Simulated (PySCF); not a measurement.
## EPR calculation of CH₇ClGe₂O₂ (charge −1)

- system: CH₇ClGe₂O₂, charge −1, multiplicity 2
- method: UKS BHandHLYP, IGLO-III on C Cl O, def2-TZVP-core on Ge, pcH-1 on H, non-relativistic, mean-field spin-orbit, GIAO (PySCF 2.14.0)

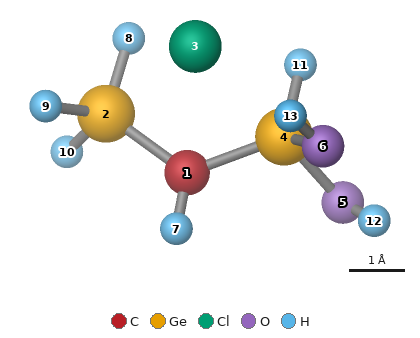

*The structure as given in the input (ball-and-stick view, seen at a tilt; atoms are numbered from 1 in the order of the input). Sticks mark near contacts.*

Input:
```
{"job": {"kind": "epr", "xc": "BHandHLYP"}, "charge": -1, "multiplicity": 2}
C      0.548779     0.085997    -0.743012
Ge     2.110986    -0.650877     0.083958
Cl     0.296593     1.034352     2.133981
Ge    -1.229537    -0.097029    -0.045931
O     -2.269173    -0.513855    -1.479723
O     -2.089359     1.410973     0.383722
H      0.686075     0.780792    -1.582635
H      1.781471    -1.678367     1.180068
H      3.127401     0.386162     0.609816
H      2.913272    -1.447534    -1.008477
H     -1.426417    -1.284805     0.912889
H     -2.915068     0.198668    -1.538945
H     -1.524073     1.758543     1.101623
```

The first line tells a small driver script what to run in PySCF; the rest is the geometry in Å.

Machine: 1 CPU thread, shared host.

Run as:
```bash
OMP_NUM_THREADS=1 python <driver script> task.json out
```

What the program printed:
```
UKS, coarse grid
  cycle   1  E = -4806.76078006  |g| = 1.64e+00
  cycle   2  E = -4806.66914691  |g| = 1.20e+00
  cycle   3  E = -4806.98720246  |g| = 3.97e-01
  cycle   4  E = -4807.03199537  |g| = 7.56e-02
  cycle   5  E = -4807.03350475  |g| = 1.48e-02
  cycle   6  E = -4807.03359175  |g| = 5.25e-03
  cycle   7  E = -4807.03360521  |g| = 2.09e-03
  cycle   8  E = -4807.03361085  |g| = 1.22e-03
  cycle   9  E = -4807.03361196  |g| = 4.14e-04
UKS, final grid
  cycle   1  E = -4807.03358116  |g| = 3.54e-04
  cycle   2  E = -4807.03358117  |g| = 4.18e-04
  cycle   3  E = -4807.03358124  |g| = 7.03e-05
  cycle   4  E = -4807.03358124  |g| = 3.76e-05
  cycle   5  E = -4807.03358125  |g| = 1.12e-05
E = -4807.03358125 Eh   <S^2> = 0.7569 (exact 0.7500)
g shifts (ppm)      1          2          3
  rmc          -158       -158       -158
  gc             32         27          6
  oz_so       -3642       -613        911
  total       -3767       -743        759
hyperfine (MHz)  atom isotope    a_iso     a_fc   dipolar eigenvalues
    0   13C     110.38     111.02    -73.30    -71.85    145.15
    1  73Ge      22.05      22.38     -1.03     -0.65      1.68
    2  35Cl      24.11      23.70    -14.10    -14.01     28.11
    3  73Ge      18.56      18.76     -1.74     -0.47      2.21
    4   17O      -5.90      -5.91     -1.64      0.68      0.96
    5   17O      -1.17      -1.14     -3.47      1.60      1.87
    6    1H     -62.01     -61.92    -36.37     -1.33     37.70
    7    1H      -2.25      -2.23     -2.84     -2.10      4.95
    8    1H      49.88      49.88     -2.60     -1.93      4.53
    9    1H      31.08      31.08     -2.97     -2.40      5.38
   10    1H      -6.64      -6.64     -2.94     -2.09      5.03
   11    1H       1.98       1.98     -1.66     -1.28      2.95
   12    1H      -0.52      -0.51     -3.03     -0.96      3.99
```

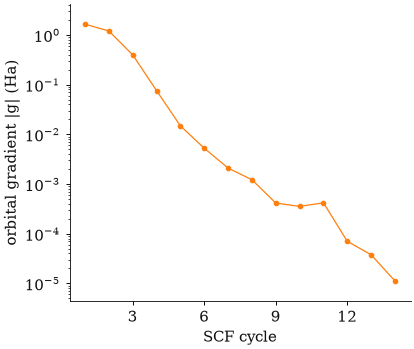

*Convergence of the self-consistent field: orbital gradient |g| against the SCF cycle.*

All cycles printed in the log are drawn one after another.

Results in brief:

- outcome: converged
- total energy: −4807.033581 hartree
- ⟨S²⟩: 0.757
- isotropic g: 2.0011
- wall time: 9 min
- peak memory: 1.4 GiB

Hardware: one thread of Arm Neoverse V1. The machine was shared with other jobs.
